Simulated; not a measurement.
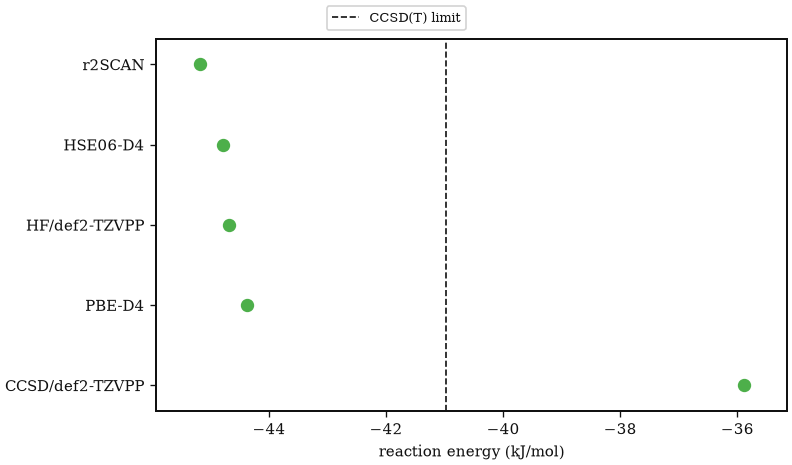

Electronic reaction energy of GeSi₂NH₉ ([SiH3][SiH2][NH][GeH3]) + HBr (Br) → Si₂H₅Br ([SiH3][SiH2]Br) + GeNH₅ ([NH2][GeH3]) (SMILES in brackets) at several levels (functionals in def2-TZVPP unless a basis is named), isolated molecules at PBE0-D4 triple-zeta geometries, minima by their frequencies, no zero-point or thermal terms. The line is frozen-core CCSD(T) at the basis limit (MP2 extrapolated from triple and quadruple zeta, plus CCSD(T) less MP2 in a smaller set). No dispersion term is added to r2SCAN. The distance of CCSD/def2-TZVPP to the limit includes basis error. The limit lies 5.8 kJ/mol from CCSD(T)/def2-TZVPP, so the line itself is uncertain by a part of that.

What do zero-point energy and temperature add?

Zero-point change 11.5 kJ/mol; at 298.15 K and 1 bar the CCSD(T) limit plus thermal terms gives an enthalpy of reaction of −32.5 and a free energy of −34.7 kJ/mol (harmonic PBE0-D4 modes, ideal gas).

Give the values.

```
          level  kJ/mol  less CCSD(T) limit
         r2SCAN   −45.2                −4.2
       HSE06-D4   −44.8                −3.8
  HF/def2-TZVPP   −44.7                −3.7
         PBE-D4   −44.4                −3.4
CCSD/def2-TZVPP   −35.9                 5.1
  CCSD(T) limit   −41.0                 0.0
```

Note: no scalar relativity up to krypton; outer-core shells are correlated without core-valence functions, which makes the correlated values less sure; one conformer of each flexible molecule.
